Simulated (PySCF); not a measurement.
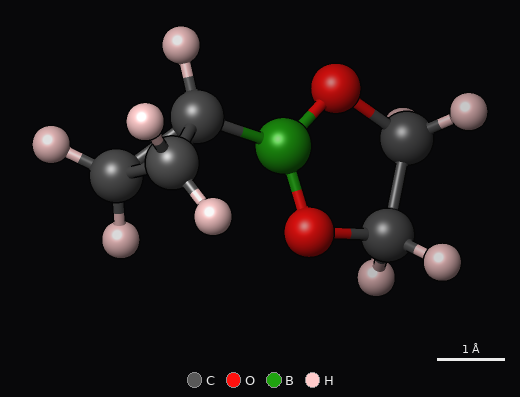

Starting structure of C₅H₉BO₂. Style: ball-and-stick. Shown at a tilt.

The start comes from GFN2-xTB. Its atoms were then displaced at random by about 0.01 Å.

Level of theory: PBE0-D3(BJ)/def2-SVP geometry optimisation, gas phase in PySCF.

```xyz
17

C     2.4561    0.5323    0.3266
C     2.1005   -0.7750   -0.4024
O     0.6768   -0.8270   -0.4428
B     0.2245    0.2997    0.1632
C    -1.3329    0.5924    0.3043
C    -2.3002    0.1836   -0.7724
C    -2.3045   -0.5291    0.5379
O     1.1945    1.1346    0.6145
H     2.9968    1.2548   -0.2923
H     2.9801    0.3969    1.2669
H     2.4732   -1.6467    0.1506
H     2.4934   -0.7911   -1.4193
H    -1.6021    1.5399    0.8036
H    -3.1232    0.8536   -1.0025
H    -1.8938   -0.3538   -1.6214
H    -3.1380   -0.3340    1.2199
H    -1.9175   -1.5192    0.5758
```

**What does the optimiser find from here?**

After 9 geometry steps the energy has fallen by 2.45 kcal/mol. H9 moves most after the best rigid fit: 0.14 Å. Largest moves by element: H 0.14 Å, O 0.09 Å, B 0.05 Å, C 0.04 Å. Among the contacts that change: B4–C5 1.591 → 1.545 Å, C7–H17 1.064 → 1.093 Å, C1–H10 1.085 → 1.103 Å, C5–C6 1.504 → 1.517 Å. Bond angles that change, for instance: O8–C1–H9 105.8° → 109.8°, C2–C1–H10 114.6° → 112.2°, B4–C5–C6 121.1° → 118.7°. Cost: 2.9 min on 1 thread of Arm Neoverse N1, on a shared host.

Step by step:

```
step  E − E(0), kcal/mol
   0                0.00
   1               -1.22
   2               -2.15
   3               -2.31
   4               -2.36
   5               -2.39
   6               -2.41
   7               -2.43
   8               -2.44
   9               -2.45
```

Final geometry:

```xyz
17

C     2.4199    0.5347    0.3442
C     2.0698   -0.7594   -0.4173
O     0.6583   -0.8437   -0.3578
B     0.1786    0.3296    0.1676
C    -1.3291    0.6361    0.3075
C    -2.2753    0.1509   -0.7744
C    -2.2832   -0.5159    0.5522
O     1.1784    1.1839    0.5462
H     3.0979    1.1925   -0.2218
H     2.8873    0.3299    1.3223
H     2.5183   -1.6553    0.0400
H     2.3900   -0.7229   -1.4725
H    -1.5905    1.5877    0.7797
H    -3.1138    0.8033   -1.0325
H    -1.8422   -0.3873   -1.6218
H    -3.1292   -0.3349    1.2208
H    -1.8514   -1.5174    0.6280
```

The end point in the same view:

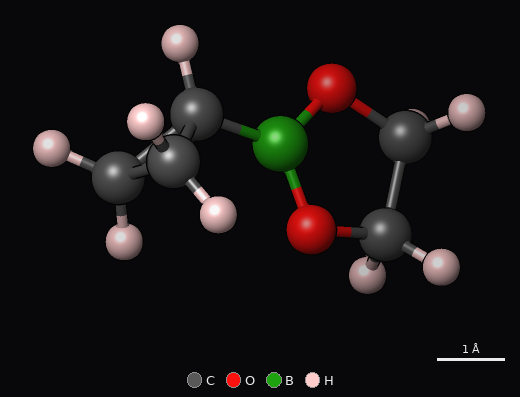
